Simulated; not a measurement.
# MnNi3: one candidate of a structure search, part 2 of 4

Where does this trial cell of MnNi3 go when cell and atoms are let free?

DFT PBE, scalar-relativistic, plane waves, PAW. Earlier steps stand in the parts before.

## (3) A loose first relaxation

File input.yaml:

```yaml
crystal:
  lattice:
    - [3.47500252, 0.0, 0.0]
    - [-1.73750126, 3.00944046, 0.0]
    - [0.0, 0.0, 3.94819427]
  atoms:
    - { symbol: Mn, position: [0.0, 0.0, 0.5], spin: 4.0 }
    - { symbol: Ni, position: [0.33333333, 0.66666667, 0.5], spin: 2.0 }
    - { symbol: Ni, position: [0.66666667, 0.33333333, 0.5], spin: 2.0 }
    - { symbol: Ni, position: [0.0, 0.0, 0.0], spin: 2.0 }
basis:
  ecutwfc: 420
kpoints:
  mp_grid: { grid: [6, 6, 4] }
hamiltonian:
  xc: pbe
scf:
  occupations: { method: gaussian, width: 0.1 }
  lower_state_search: "off"
output:
  forces: true
  stress: true
  eigenvalues: true
  populations: true
magnetization:
  spin_polarized: true
relax:
  adjacent_minimum: "off"
  f_tol: 0.04
  max_steps: 70
  cell: { stress_tol: 0.4 }
```

Run with:

```console
dft run input.yaml --threads 1 --pin off --max-ram 2560MiB --backend cpu --events-out ev --progress --plain --runs-dir out
```

Log:

```text
Warning: RAYON_NUM_THREADS=1 ignored (pool sized by the plan → 1); use --threads N
Engine: dft, x86_64-unknown-linux-gnu
Pseudopotentials: kind: paw
Pseudopotential: Mn, paw, valence charge 15, recommended cutoff 420 eV (normal), Mn.paw
Pseudopotential: Ni, paw, valence charge 18, recommended cutoff 420 eV (normal), Ni.paw
Functional definition: PBE
  parameter kappa = 0.804
  parameter beta = 0.06672455060314922
  exchange = pbe_x(kappa = kappa, mu = beta*pi^2/3)
  correlation = pbe_c(beta = beta)
Crystal: 4 atoms, lattice volume = 41.289 Å³
Basis set: ecut = 420 eV, 799 PW (Γ), exchange–correlation on 48×48×54 points (8 copies of the dense FFT grid, shifted against one another)
Bands: 48, of which v1, the nominal top of the filled ones, is band 35 counted from 1 (34 counted from 0)
Symmetry: 24 space group operations
Space group: P6/mmm (ITA 191), of the structure as read, at distance tolerance 3.5e-5 Å
Magnetic group: BNS 191.233 (UNI 1463), of the structure as read, at distance tolerance 3.5e-5 Å
k-points: 21 of 144
Non-local potential: Mn, projectors of the file, l = 0: 3, l = 1: 2, l = 2: 3, l = 3: 1
Non-local potential: Ni, projectors of the file, l = 0: 3, l = 1: 2, l = 2: 3, l = 3: 1
PAW form: soft (Blöchl's): semilocal exchange-correlation on the pseudo side does not see the compensation charge
PAW one-centre angular grid: Mn, 590 points (default); XC on 64 Gauss nodes
PAW one-centre angular grid: Ni, 590 points (default); XC on 64 Gauss nodes
Initial density: superposition of atomic densities (chi_scale 0.1, normalization cell)
Starting moments: Σ|m| = 10 μB on 4 of 4 sites
Initial wavefunctions: pseudopotential atomic-orbital guess
Functional: x = pbe(κ = 0.804, μ = 0.2195149727645171), c = pbe(β = 0.06672455060314922)
SCF iter   1: F=—  HF=-21407.895569 eV  |F-HF|=—  |Δ(HF+E_count)|=         —  Δρ=2.86e-1 (↑1.02e-1 ↓2.86e-1)  dr2=3.90e1  dr2_m=1.09e1  M=5.691 μB ∫|m|=5.827 μB  β_m=0.30  ethr=3.10e-3  ⟨swp⟩=6.5  Hψ=7929  notcnv=0  defer=12
preconditioner: auto → Kerker (q_TF=auto, 2.972 Å⁻¹)  [metal: Δε(μ)=0.042 eV  Ē_g=13.052 eV  σ=0.100 eV  W_gap=0.24  n_scr=20 (ndim 8)  ℏωp=35.2 eV  f_vac=0.000  D(μ)=3.14/eV (n_scr^D=28)]
spin=Collinear: Kerker preconditioning applied to the charge; magnetization (m = ρ↑ − ρ↓) channel mixes plain (no charge-response kernel on spin).
SCF iter   2: F=—  HF=-21408.782177 eV  |F-HF|=—  |Δ(HF+E_count)|=   8.87e-1  Δρ=2.88e-1 (↑1.75e-1 ↓2.88e-1)  dr2=2.47e1  dr2_m=1.25e1  M=4.643 μB ∫|m|=4.728 μB  β_m=0.30  ethr=3.10e-3  ⟨swp⟩=3.9  Hψ=4564  notcnv=0  defer=211
Mixer restart at iter 2: flushing history
spin-set hold released at iteration 2 (the charge has settled, or the pull on large starting moments outlasts its swing): the magnetisation degrees of freedom join the quasi-Newton model from the next iteration; the mixer history was flushed
SCF iter   3: F=—  HF=-21408.522800 eV  |F-HF|=—  |Δ(HF+E_count)|=   2.59e-1  Δρ=2.86e-1 (↑1.11e-1 ↓2.86e-1)  dr2=4.74e1  dr2_m=7.49e0  M=5.128 μB ∫|m|=5.293 μB  β_m=0.26  ethr=3.10e-3  ⟨swp⟩=4.4  Hψ=4823  notcnv=0  defer=217
SCF iter   4: F=—  HF=-21407.331123 eV  |F-HF|=—  |Δ(HF+E_count)|=    1.19e0  Δρ=1.87e-1 (↑1.37e-1 ↓1.87e-1)  dr2=7.47e0  dr2_m=7.44e0  M=3.799 μB ∫|m|=3.895 μB  β_m=0.11  ethr=3.10e-3  ⟨swp⟩=3.4  Hψ=4402  notcnv=0  defer=208
SCF iter   5: F=—  HF=-21407.404893 eV  |F-HF|=—  |Δ(HF+E_count)|=   7.38e-2  Δρ=1.33e-1 (↑9.69e-2 ↓1.33e-1)  dr2=5.02e0  dr2_m=3.52e0  M=3.727 μB ∫|m|=3.840 μB  β_m=0.15  ethr=3.10e-3  ⟨swp⟩=3.0  Hψ=2867  notcnv=0  defer=219
SCF iter   6: F=—  HF=-21407.548556 eV  |F-HF|=—  |Δ(HF+E_count)|=   1.44e-1  Δρ=6.94e-2 (↑6.27e-2 ↓6.94e-2)  dr2=1.48e0  dr2_m=1.40e0  M=2.660 μB ∫|m|=2.794 μB  β_m=0.29  ethr=3.10e-3  ⟨swp⟩=2.9  Hψ=2749  notcnv=0  defer=219
SCF iter   7: F=—  HF=-21407.806930 eV  |F-HF|=—  |Δ(HF+E_count)|=   2.58e-1  Δρ=4.08e-2 (↑1.53e-2 ↓4.08e-2)  dr2=7.78e-1  dr2_m=1.14e-1  M=1.040 μB ∫|m|=1.177 μB  β_m=0.34  ethr=2.15e-3  ⟨swp⟩=2.5  Hψ=2704  notcnv=0  defer=221
SCF iter   8: F=—  HF=-21407.793878 eV  |F-HF|=—  |Δ(HF+E_count)|=   1.31e-2  Δρ=2.46e-2 (↑1.81e-2 ↓2.46e-2)  dr2=1.17e-1  dr2_m=1.24e-1  M=0.950 μB ∫|m|=1.044 μB  β_m=0.67  ethr=1.13e-3  ⟨swp⟩=2.3  Hψ=2178  notcnv=0  defer=222
SCF iter   9: F=—  HF=-21407.848508 eV  |F-HF|=—  |Δ(HF+E_count)|=   5.46e-2  Δρ=2.08e-2 (↑1.62e-2 ↓2.08e-2)  dr2=1.61e-1  dr2_m=6.92e-2  M=1.144 μB ∫|m|=1.171 μB  β_m=0.66  ethr=1.70e-4  ⟨swp⟩=2.6  Hψ=3416  notcnv=0  defer=228
SCF iter  10: F=—  HF=-21407.841862 eV  |F-HF|=—  |Δ(HF+E_count)|=   6.65e-3  Δρ=1.41e-2 (↑1.41e-2 ↓1.24e-2)  dr2=3.63e-2  dr2_m=4.94e-2  M=1.001 μB ∫|m|=1.029 μB  β_m=0.71  ethr=1.70e-4  ⟨swp⟩=2.0  Hψ=2535  notcnv=0  defer=233
SCF iter  11: F=—  HF=-21407.853857 eV  |F-HF|=—  |Δ(HF+E_count)|=   1.20e-2  Δρ=1.17e-2 (↑9.89e-3 ↓1.17e-2)  dr2=2.01e-2  dr2_m=3.78e-2  M=0.692 μB ∫|m|=0.720 μB  β_m=0.85  ethr=5.27e-5  ⟨swp⟩=1.5  Hψ=2277  notcnv=0  defer=233
SCF iter  12: F=—  HF=-21407.869096 eV  |F-HF|=—  |Δ(HF+E_count)|=   1.52e-2  Δρ=8.87e-3 (↑4.11e-3 ↓8.87e-3)  dr2=2.91e-2  dr2_m=1.18e-2  M=0.421 μB ∫|m|=0.446 μB  β_m=0.93  ethr=2.91e-5  ⟨swp⟩=2.0  Hψ=2537  notcnv=0  defer=233
SCF iter  13: F=—  HF=-21407.875400 eV  |F-HF|=—  |Δ(HF+E_count)|=   6.30e-3  Δρ=5.77e-3 (↑5.77e-3 ↓4.64e-3)  dr2=3.11e-2  dr2_m=5.22e-4  M=0.276 μB ∫|m|=0.315 μB  β_m=0.76  ethr=2.91e-5  ⟨swp⟩=2.1  Hψ=3110  notcnv=0  defer=232
SCF iter  14: F=—  HF=-21407.872501 eV  |F-HF|=—  |Δ(HF+E_count)|=   2.90e-3  Δρ=2.04e-3 (↑2.04e-3 ↓1.82e-3)  dr2=4.38e-3  dr2_m=1.11e-4  M=0.292 μB ∫|m|=0.328 μB  β_m=0.76  ethr=2.91e-5  ⟨swp⟩=2.1  Hψ=2705  notcnv=0  defer=233
SCF iter  15: F=—  HF=-21407.872237 eV  |F-HF|=—  |Δ(HF+E_count)|=   2.64e-4  Δρ=6.47e-4 (↑6.47e-4 ↓4.81e-4)  dr2=2.20e-4  dr2_m=8.85e-5  M=0.298 μB ∫|m|=0.331 μB  β_m=0.88  ethr=6.34e-6  ⟨swp⟩=1.0  Hψ=1810  notcnv=0  defer=233
SCF iter  16: F=—  HF=-21407.872253 eV  |F-HF|=—  |Δ(HF+E_count)|=   1.59e-5  Δρ=2.95e-4 (↑2.33e-4 ↓2.95e-4)  dr2=8.16e-5  dr2_m=1.28e-5  M=0.279 μB ∫|m|=0.319 μB  β_m=0.94  ethr=3.19e-7  ⟨swp⟩=2.0  Hψ=2527  notcnv=0  defer=233
SCF iter  17: F=—  HF=-21407.872142 eV  |F-HF|=—  |Δ(HF+E_count)|=   1.11e-4  Δρ=2.59e-4 (↑2.59e-4 ↓2.39e-4)  dr2=7.48e-5  dr2_m=2.68e-7  M=0.283 μB ∫|m|=0.321 μB  β_m=0.88  ethr=1.18e-7  ⟨swp⟩=2.0  Hψ=2539  notcnv=0  defer=233
SCF iter  18: F=—  HF=-21407.872139 eV  |F-HF|=—  |Δ(HF+E_count)|=   3.00e-6  Δρ=2.77e-4 (↑2.77e-4 ↓1.77e-4)  dr2=5.39e-5  dr2_m=4.13e-6  M=0.285 μB ∫|m|=0.322 μB  β_m=0.70  ethr=1.08e-7  ⟨swp⟩=2.0  Hψ=2429  notcnv=0  defer=233
SCF iter  19: F=—  HF=-21407.872136 eV  |F-HF|=—  |Δ(HF+E_count)|=   2.81e-6  Δρ=4.72e-5 (↑4.54e-5 ↓4.72e-5)  dr2=1.81e-6  dr2_m=2.83e-7  M=0.283 μB ∫|m|=0.321 μB  β_m=0.85  ethr=7.82e-8  ⟨swp⟩=1.4  Hψ=1858  notcnv=0  defer=233
iter 20 did not close the SCF: its close was put off for a magnetic moment that had not settled (scf_convergence_deferred on its scf_iter line)
SCF iter  20: F=-21407.872137 eV  HF=-21407.872137 eV  |F-HF|=9.44e-9  |Δ(HF+E_count)|=   1.81e-7  Δρ=1.56e-5 (↑1.56e-5 ↓1.03e-5)  dr2=1.50e-8  dr2_m=5.96e-8  M=0.282 μB ∫|m|=0.320 μB  β_m=0.93  ethr=1.45e-10  ⟨swp⟩=11.3  Hψ=12419  notcnv=0
SCF iter  21: F=—  HF=-21407.872137 eV  |F-HF|=—  |Δ(HF+E_count)|=   8.30e-8  Δρ=1.63e-5 (↑1.63e-5 ↓1.28e-5)  dr2=1.40e-7  dr2_m=3.33e-8  M=0.282 μB ∫|m|=0.319 μB  β_m=0.96  ethr=2.17e-11  ⟨swp⟩=2.4  Hψ=3278  notcnv=0
SCF iter  22: F=—  HF=-21407.872137 eV  |F-HF|=—  |Δ(HF+E_count)|=   4.66e-8  Δρ=1.19e-5 (↑1.12e-5 ↓1.19e-5)  dr2=1.06e-7  dr2_m=9.85e-9  M=0.281 μB ∫|m|=0.318 μB  β_m=0.98  ethr=2.17e-11  ⟨swp⟩=3.0  Hψ=3775  notcnv=0
iter 23 did not close the SCF: its close was put off for a magnetic moment that had not settled (scf_convergence_deferred on its scf_iter line)
SCF iter  23: F=-21407.872137 eV  HF=-21407.872137 eV  |F-HF|=7.64e-8  |Δ(HF+E_count)|=   4.82e-9  Δρ=8.02e-6 (↑7.61e-6 ↓8.02e-6)  dr2=7.42e-8  dr2_m=1.93e-9  M=0.281 μB ∫|m|=0.318 μB  β_m=0.88  ethr=2.17e-11  ⟨swp⟩=5.5  Hψ=7558  notcnv=0
iter 24 did not close the SCF: its close was put off for a magnetic moment that had not settled (scf_convergence_deferred on its scf_iter line)
SCF iter  24: F=-21407.872137 eV  HF=-21407.872137 eV  |F-HF|=3.98e-8  |Δ(HF+E_count)|=   3.32e-9  Δρ=6.74e-6 (↑6.74e-6 ↓4.64e-6)  dr2=4.00e-8  dr2_m=5.11e-10  M=0.281 μB ∫|m|=0.318 μB  β_m=0.74  ethr=2.17e-11  ⟨swp⟩=3.0  Hψ=7432  notcnv=0
SCF iter  25: F=-21407.872137 eV  HF=-21407.872137 eV  |F-HF|=5.13e-10  |Δ(HF+E_count)|=   2.62e-9  Δρ=6.90e-7 (↑6.63e-7 ↓6.90e-7)  dr2=5.13e-10  dr2_m=4.06e-11  M=0.281 μB ∫|m|=0.318 μB  ethr=2.17e-11  ⟨swp⟩=2.6  Hψ=5890  notcnv=0
SCF 1 converged in 25 iterations: F = -21407.872137 eV  dr2 = 5.13e-10
relax step   1: F+E_penalty+E_count = -21407.87213678 eV  Δ(F+E_penalty+E_count) = +0.000e0 eV  max|allowed force component| = 1.480e-16 eV/Å  Δτ_max = 0.0000 Å  P = +125.620 GPa  Ω = 41.289 Å³  (25 SCF iters, dr2 threshold 1.00e-7 eV, accepted)
[... from here on, the SCF cycles and remarks between the steps are left out ...]
relax step   2: F+E_penalty+E_count = -21411.17969841 eV  Δ(F+E_penalty+E_count) = -3.308e0 eV  max|allowed force component| = 7.401e-17 eV/Å  Δτ_max = 0.0000 Å  P = +66.460 GPa  Ω = 46.324 Å³  energy of the carried Pulay correction = -6.070e-3 eV  (21 SCF iters, dr2 threshold 4.00e-7 eV, accepted)
relax step   3: F+E_penalty+E_count = -21412.92998075 eV  Δ(F+E_penalty+E_count) = -1.750e0 eV  max|allowed force component| = 1.110e-16 eV/Å  Δτ_max = 0.0000 Å  P = +27.317 GPa  Ω = 52.030 Å³  energy of the carried Pulay correction = -1.214e-2 eV  (23 SCF iters, dr2 threshold 4.00e-7 eV, accepted)
relax step   4: F+E_penalty+E_count = -21413.45962958 eV  Δ(F+E_penalty+E_count) = -5.296e-1 eV  max|allowed force component| = 9.252e-17 eV/Å  Δτ_max = 0.0000 Å  P = +0.457 GPa  Ω = 57.975 Å³  energy of the carried Pulay correction = -1.779e-2 eV  (17 SCF iters, dr2 threshold 4.00e-7 eV, accepted)
relax step   5: F+E_penalty+E_count = -21413.46045023 eV  Δ(F+E_penalty+E_count) = -8.206e-4 eV  max|allowed force component| = 1.110e-16 eV/Å  Δτ_max = 0.0000 Å  P = +0.140 GPa  Ω = 58.111 Å³  energy of the carried Pulay correction = -1.790e-2 eV  (11 SCF iters, dr2 threshold 4.00e-7 eV, accepted)
relax step   6: F+E_penalty+E_count = -21413.46071275 eV  Δ(F+E_penalty+E_count) = -2.625e-4 eV  max|allowed force component| = 3.469e-17 eV/Å  Δτ_max = 0.0000 Å  P = +0.007 GPa  Ω = 58.202 Å³  energy of the carried Pulay correction = -1.796e-2 eV  (11 SCF iters, dr2 threshold 4.00e-7 eV, accepted)
relax step   7: F+E_penalty+E_count = -21413.68446616 eV  Δ(F+E_penalty+E_count) = -2.238e-1 eV  max|allowed force component| = 3.469e-17 eV/Å  Δτ_max = 0.0000 Å  P = +6.811 GPa  Ω = 58.202 Å³  stress off target by 8.37e0 GPa  SCF on the basis re-selected at this cell (its energy is not comparable with the rows above)  (20 SCF iters)
relax step   8: F+E_penalty+E_count = -21413.74799247 eV  Δ(F+E_penalty+E_count) = -6.353e-2 eV  max|allowed force component| = 3.701e-17 eV/Å  Δτ_max = 0.0000 Å  P = +1.913 GPa  Ω = 60.501 Å³  energy of the carried Pulay correction = -1.114e-3 eV  (18 SCF iters, dr2 threshold 4.00e-7 eV, accepted)
relax step   9: F+E_penalty+E_count = -21413.75451040 eV  Δ(F+E_penalty+E_count) = -6.518e-3 eV  max|allowed force component| = 1.850e-17 eV/Å  Δτ_max = 0.0000 Å  P = +0.128 GPa  Ω = 61.688 Å³  energy of the carried Pulay correction = -1.987e-3 eV  (17 SCF iters, dr2 threshold 4.00e-7 eV, accepted)
relax step  10: F+E_penalty+E_count = -21413.75466065 eV  Δ(F+E_penalty+E_count) = -1.502e-4 eV  max|allowed force component| = 8.327e-17 eV/Å  Δτ_max = 0.0000 Å  P = -0.008 GPa  Ω = 61.952 Å³  energy of the carried Pulay correction = -2.209e-3 eV  (16 SCF iters, dr2 threshold 4.00e-7 eV, accepted)
relax step  11: F+E_penalty+E_count = -21413.75579246 eV  Δ(F+E_penalty+E_count) = -1.132e-3 eV  max|allowed force component| = 5.551e-17 eV/Å  Δτ_max = 0.0000 Å  P = -0.090 GPa  Ω = 61.952 Å³  stress off target by 1.67e-1 GPa  SCF on the basis re-selected at this cell (its energy is not comparable with the rows above)  (13 SCF iters)
basis re-selected at this cell: Δ(F+E_penalty+E_count) = -1.132e-3 eV, ΔP = -0.082 GPa vs the last step (what re-selecting the basis moved, of the pressure what is left beyond the Pulay correction that the steps carried, after the strain that the cell walked since its last selection, with what the two solves' SCF thresholds leave and, on support functions, any second-order correction that the steps lacked; it is no measure of the basis error at this ecutwfc). The dense FFT grid was sized anew with the basis: this SCF ran on 30×30×30 points, the steps before it on 27×27×30, so part of this shift can come from that change (see relax.cell in the input reference). This SCF's stress stands 1.67e-1 GPa from its target on what of the cell is left free (relax.cell.stress_tol is 4.00e-1 GPa) and its largest allowed force component is 5.55e-17 eV/Å (relax.f_tol is 4.00e-2 eV/Å): within both. The SCF that opened basis_selection 3 on the relax_step rows held site moments apart from the step before it or from the last such SCF, and the relaxation stands in the state that it held: that need not be the state that the run set out in. Its row bears moments_apart
SCF converged after 13 iterations
Magnetization: 2.4213 μB (35.7107 up, 33.2893 down)
Absolute magnetization: 2.5259 μB (∫|ρ↑−ρ↓|, with the PAW one-centre terms)
Spin contamination: 0.1236 ħ² per cell (⟨S²⟩ above its minimum at these occupations)
Per-site moments (μB) at R_I (Å): [(1.4936040321923485, 0.8903528560679917), (0.15748710018994413, 0.9694897882390018), (0.15748710018994339, 0.9694897882390019), (0.43660836400896913, 0.8903528560679917)]
Free energy (F): -21413.755792 eV
Harris-Foulkes:  -21413.755792 eV  (|F-HF|=8.80e-10)
Internal energy: -21413.719949 eV  (E = F + TS)
E sigma→0 (E₀):  -21413.737871 eV
Entropy (-TS):   -0.035844 eV (-8.961 meV/atom)
Fermi energy:    11.605998 eV
--- Per-component energies (eV) ---
  E_band       = -1470.424243
  E_kinetic    = 1152.803435
  E_local      = -15705.465305  (includes V_loc(G=0)·N_el)
  E_nonlocal   = 2158.788309
  E_hartree    = 6640.952143
  E_xc         = -364.110110
  E_vxc        = -468.083637  (∫ρ·V_xc dr)
  E_paw        = -6197.530470  (= ΣΔE_a)
  E_vpaw       = -1890.372544  (= ΣTr[D̂ρ^β])
  E_aug_tail   = 0.001552  (compensation charges beyond the density's cutoff)
  E_ewald      = -9099.159503
  E_smearing   = -0.035844  (= −TS)
  E_closure    = 0.000000  (closes the sum)
  Σ components = -21413.755792   (vs F -21413.755792, Δ=0.00e0)
--- Forces (eV/Å), atoms counted from 1 ---
  atom   1  Mn     0.00000000    -0.00000000     0.00000000
  atom   2  Ni     0.00000000     0.00000000     0.00000000
  atom   3  Ni     0.00000000    -0.00000000     0.00000000
  atom   4  Ni    -0.00000000    -0.00000000     0.00000000
  max |Σ_I F_I| component: 1.39e-17 eV/Å
--- Stress (GPa, compression-positive) ---
       -0.051989       0.000000       0.000000
       -0.000000      -0.051989       0.000000
        0.000000       0.000000      -0.166794
  P = ⅓ Tr σ = -0.0903 GPa (-0.903 kbar)
--- Band table (eV; the first three rows and the last of 42) ---
  k-point 0 ↑: bands = ["-91.4909", "-91.3732", "-91.3372", "-68.3290", "-52.6067", "-51.9619", "-51.9619", "-51.8201", "-51.8201", "-51.5493", "-51.5493", "-51.4999", "-51.4688", "-37.2658", "-37.0051", "-37.0051", "4.5440", "7.4018", "8.3898", "8.3898", "8.9838", "9.2321", "9.2321", "9.3155", "9.3155", "9.8309", "9.8309", "9.8649", "9.8649", "10.7674", "10.7674", "10.9073", "10.9357", "10.9357", "11.8633", "11.8841", "11.8841", "12.6796", "17.4791", "17.7903", "17.7903", "19.6083", "19.6083", "20.4646", "21.4400", "24.1686", "25.4479", "25.4479"]
[... 3 lines left out ...]
--- Relaxed structure (9 steps of the walk, 9 accepted, 2 SCFs on fresh bases) ---
  F+E_penalty+E_count = -21413.75579246 eV   max|allowed force component| = 5.551e-17 eV/Å   (the final SCF, on the basis selected at the relaxed cell)
  cell:  # Å, volume = 61.9525 Å³
    - [4.070801383391862, 6.454479468513873e-35, 0.0]
    - [-2.035400691695931, 3.5254174117781885, 0.0]
    - [0.0, 0.0, 4.316862332450869]
  atoms:
    - { symbol: Mn, position: [8.591593736261684e-36, 1.083270365146461e-35, 0.5] }
    - { symbol: Ni, position: [0.3333333333333333, 0.6666666666666666, 0.5] }
    - { symbol: Ni, position: [0.6666666666666666, 0.3333333333333333, 0.5] }
    - { symbol: Ni, position: [-1.4631835384917997e-35, 1.749898282159668e-35, 0.0] }
--- Löwdin populations: 4 sites ---
  site symbol       q [e]    m [muB]
     0     Mn     15.0056     1.7424
     1     Ni     17.8278     0.1444
     2     Ni     17.8278     0.1444
     3     Ni     17.6864     0.4196
  spilling = 0.009456 (of n_electrons = 69.000000)
```

Run time: 2.8 min. Hardware: 1 thread of Intel Xeon Platinum 8259CL at 2.50GHz (Skylake/Cascade Lake), shared host; peak memory 0.46 GiB.

Relaxation path:

| step | E - E(step 1) (eV/cell) | largest force component (eV/Å) | pressure (GPa) | volume (Å³) |
| --- | --- | --- | --- | --- |
| 1 | 0.0000 | 0.0000 | 125.62 | 41.29 |
| 2 | -3.3076 | 0.0000 | 66.46 | 46.32 |
| 3 | -5.0578 | 0.0000 | 27.32 | 52.03 |
| 4 | -5.5875 | 0.0000 | 0.46 | 57.98 |
| 5 | -5.5883 | 0.0000 | 0.14 | 58.11 |
| 6 | -5.5886 | 0.0000 | 0.01 | 58.20 |
| 7 | -5.8123 | 0.0000 | 6.81 | 58.20 |
| 8 | -5.8759 | 0.0000 | 1.91 | 60.50 |
| 9 | -5.8824 | 0.0000 | 0.13 | 61.69 |
| 10 | -5.8825 | 0.0000 | -0.01 | 61.95 |
| 11 | -5.8837 | 0.0000 | -0.09 | 61.95 |

Step 1 is the start. Steps 7, 11 each repeat the geometry before them on a plane-wave basis chosen anew, so the energy can jump there without any move.

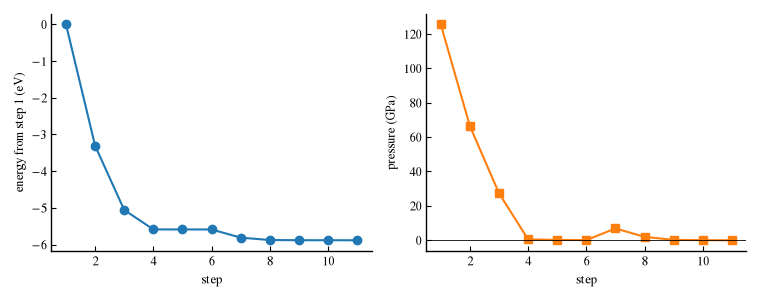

Energy and pressure along the relaxation.

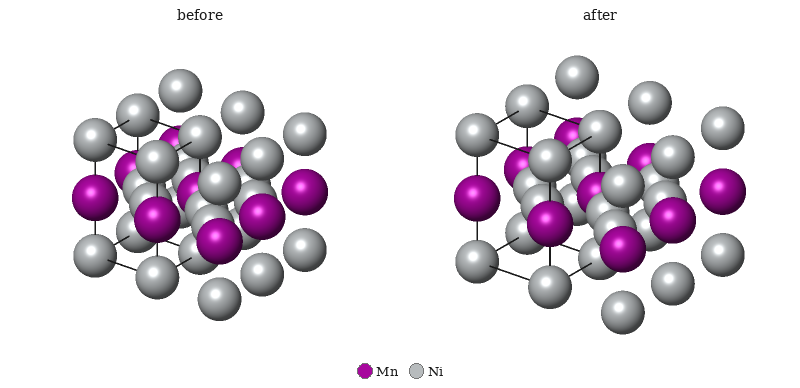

The structure before (left) and after (right) the relaxation, drawn at the same scale.

|  | before | after | change |
| --- | --- | --- | --- |
| a (Å) | 3.475 | 4.071 | +17.1 % |
| b (Å) | 3.475 | 4.071 | +17.1 % |
| c (Å) | 3.948 | 4.317 | +9.3 % |
| volume (Å³/atom) | 10.32 | 15.49 | +50.0 % |
| shortest distance (Å) | 1.974 | 2.158 | +9.3 % |
| space group (0.01 Å) | P6/mmm | P6/mmm | same |

Forces and stress were held to the start's 24 operations: a distortion of lower symmetry was not tested.

Site by site:

```csv
atom,moment in the atom's sphere (μB),Löwdin electrons
Mn1,1.49,15.01
Ni2,0.16,17.83
Ni3,0.16,17.83
Ni4,0.44,17.69
```

The Löwdin counts miss 0.65 of the 69 electrons, which the atomic orbitals do not span, so they are no charges.

[end of part 2 of 4]
